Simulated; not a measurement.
Input

```
crystal:
  periodic: [false, false, false]
  atoms:
    - {symbol: Si, position_ang: [-1.077999, 0.624891, -0.308206]}
    - {symbol: H, position_ang: [-0.008831, 2.028659, -0.093598]}
    - {symbol: Cl, position_ang: [-0.732537, 0.888986, -2.330586]}
    - {symbol: Cl, position_ang: [-2.455903, 1.717817, 0.786236]}
    - {symbol: H, position_ang: [-1.862595, -0.635440, -0.403498]}
    - {symbol: H, position_ang: [0.587200, 1.229402, 0.238895]}
    - {symbol: N, position_ang: [0.421343, -0.009619, 0.561763]}
    - {symbol: C, position_ang: [1.083632, -1.223979, 0.093386]}
    - {symbol: H, position_ang: [0.271813, -0.020762, 1.567604]}
    - {symbol: H, position_ang: [1.329172, -1.109699, -0.962225]}
    - {symbol: H, position_ang: [0.437629, -2.099256, 0.202303]}
    - {symbol: H, position_ang: [2.007174, -1.391200, 0.647926]}
basis:
  gaussian: {orbitals: def2-TZVPP}
hamiltonian: {xc: pbe0, dispersion: d4}
output: {orbitals: {seedname: orbitals}}
```

Run with:

```sh
dft run in.yaml --threads 8 --pin off --events-out ev --progress --plain --max-ram 19148MiB
```

A transition-state structure; geometry: PBE0-D4/def2-TZVP.

These are results of an electronic-structure code, RKS PBE0-D4/def2-TZVPP, not measurements.

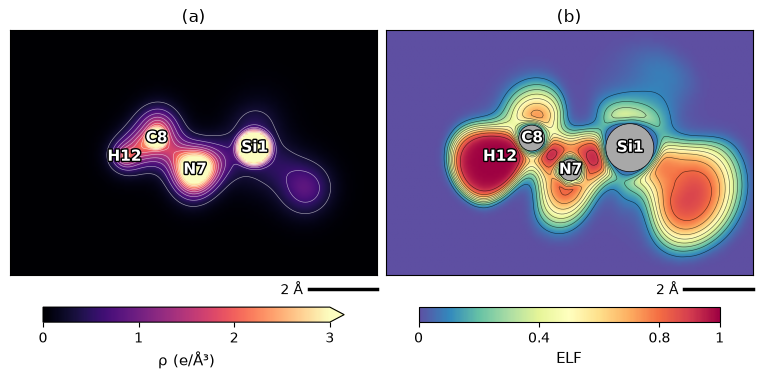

CH$_{6}$Cl$_{2}$NSi···H. (a) electron density; (b) ELF on the plane of atoms Si1, N7 and C8. Grey discs cover the atomic cores in the ELF map.

Question: Read the bonding off the picture.

Answer:
- Atoms in the plane: Si, N, C and H.
- C–N (1.46 Å): the density is about 1.9 e/Å³ at the midpoint; the ELF peaks at about 0.95 between the atoms, as expected for a covalent bond.
- Si–N (1.85 Å): the density is about 0.92 e/Å³ at the midpoint; the ELF peaks at about 0.90 between the atoms; a polar covalent bond.
- C–H (1.09 Å): ρ at the midpoint is about 2.1 e/Å³; the ELF climbs to about 1 towards the hydrogen, as it does in any bond to H (an ordinary covalent bond to hydrogen).
- The ELF also peaks beside Cl4, away from the bonds: lone-pair regions.

Run time: a run of the PBE0-D4/def2-TZVPP calculation behind this (12 atoms in its input) took 2.4 s on 8 threads of Arm Neoverse V2. The host was shared, so the time is rough. The program was a development build.
